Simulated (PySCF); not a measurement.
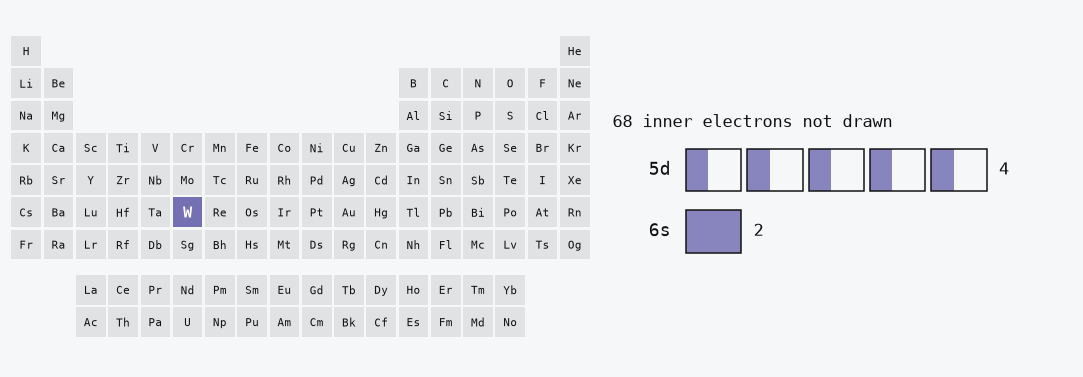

Left, the place of tungsten in the periodic table; right, the outer shells of the nominal configuration: a box for each of the 2l + 1 orbitals, shaded by the share of the shell that is filled, with the electron count at the right.

## Run report: W, atomic calculation

W, configuration 1s2 2s2 2p6 3s2 3p6 3d10 4s2 4p6 4d10 4f14 5s2 5p6 5d4 6s2, multiplicity 5. Computed at this level: unrestricted HF, ANO-RCC-VTZP, spin-free X2C-1e, Gaussian nucleus (PySCF).

**Input file**
```python
from pyscf import gto, scf, dft, mp, cc
import basis_set_exchange as bse
mol = gto.M(atom="W 0 0 0", charge=0, spin=4, symmetry="D2h",
            basis=gto.basis.parse(bse.get_basis("ANO-RCC-VTZP", elements=["W"], fmt="nwchem")),
            nucmod="G")
mf = scf.UHF(mol).sfx2c1e()
mf.irrep_nelec = {'Ag': (11, 10), 'B1g': (3, 2), 'B2g': (3, 2), 'B3g': (3, 2), 'Au': (1, 1), 'B1u': (6, 6), 'B2u': (6, 6), 'B3u': (6, 6)}
mf.kernel()
```

The script is an equivalent of what the driver set up; the driver started from orbitals of its own, so the log can be shorter than this script's would be, and it computed the properties (radii, ⟨L²⟩, response) afterwards. It held the occupations shell by shell, which the script's counts by irreducible representation don't always enforce.

Hardware: 1 CPU thread, shared host.

**Output (extracts)**
```
damping factor = 0
level_shift factor = 0
DIIS = <class 'pyscf.scf.diis.CDIIS'>
diis_start_cycle = 1
diis_space = 10
diis_damp = 0
SCF conv_tol = 1e-09
SCF conv_tol_grad = None
number electrons alpha = 39  beta = 35
cycle= 1 E= -16137.6561363984  delta_E= -0.00409  |g|= 0.0233  |ddm|= 0.0661
cycle= 2 E= -16137.6565898413  delta_E= -0.000453  |g|= 0.00802  |ddm|= 0.0331
cycle= 3 E= -16137.6568043645  delta_E= -0.000215  |g|= 0.00469  |ddm|= 0.0286
cycle= 4 E= -16137.6569067448  delta_E= -0.000102  |g|= 0.00349  |ddm|= 0.022
cycle= 5 E= -16137.656953687  delta_E= -4.69e-05  |g|= 0.00138  |ddm|= 0.0189
cycle= 6 E= -16137.656963576  delta_E= -9.89e-06  |g|= 0.000178  |ddm|= 0.0128
cycle= 7 E= -16137.6569636365  delta_E= -6.04e-08  |g|= 4.51e-05  |ddm|= 0.000697
cycle= 8 E= -16137.6569636401  delta_E= -3.66e-09  |g|= 1.13e-05  |ddm|= 0.000168
cycle= 9 E= -16137.6569636405  delta_E= -3.67e-10  |g|= 3.11e-06  |ddm|= 4.9e-05
converged SCF energy = -16137.6569636405  <S^2> = 6.0419463  2S+1 = 5.0167504
```

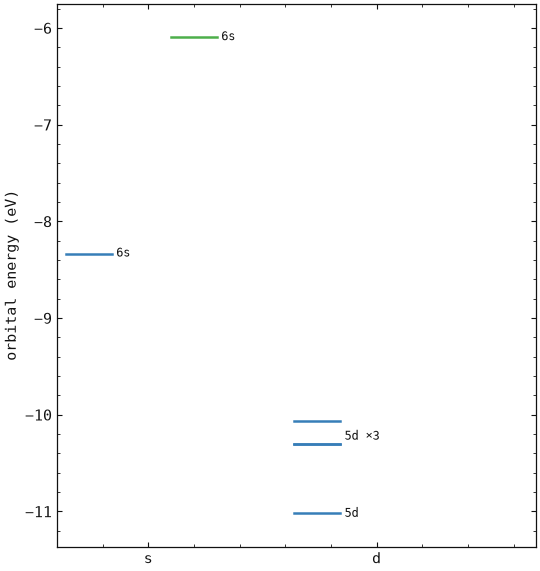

Orbital energies of the mean field, from the top down to −11.0 eV, by angular momentum, α spin at the left of each column and β at the right; ×n counts the orbitals under one label. The highest filled orbital is 6s β at −6.10 eV, the lowest empty one d α at 1.27 eV.

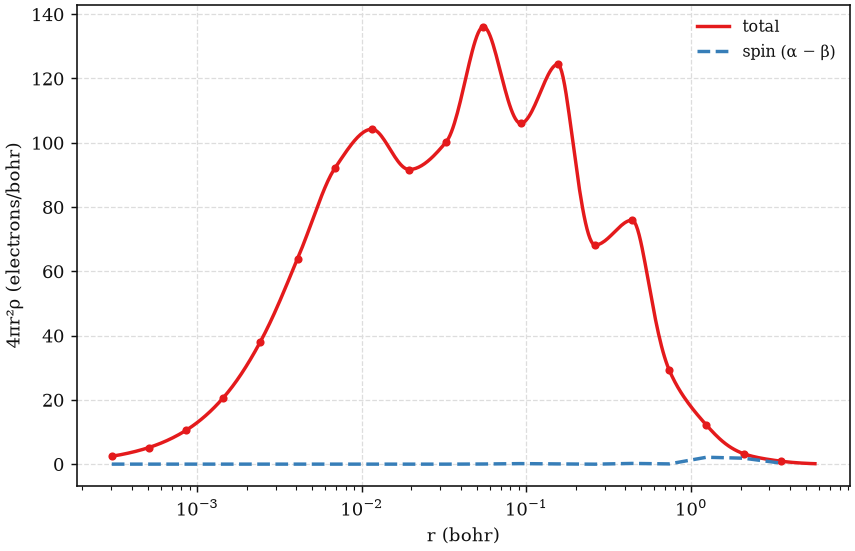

Spherically averaged radial density 4πr²ρ of the mean field and its spin part; markers are the stored points, which are sparse, and the line is a monotone interpolation between them. The largest stored value is 136 electrons/bohr at r = 0.055 bohr. Root-mean-square radii of the shells: 4d 0.551, 4f 0.709, 5s 1.15, 5p 1.29, 5d 2.16, 6s 3.73 bohr.

**Results in brief**

- outcome: converged
- total energy: −16137.6570 hartree
- ⟨S²⟩: 6.042
- ⟨L²⟩: 6.10
- SCF iterations: 9
- CPU time: 7.7 s (integrals apart)

**Notes**

Radii and densities are those of the two-component orbitals, without the picture-change correction, so the innermost s shells come out slightly too small (about 1 % for 1s near Z = 40, more for heavier atoms).
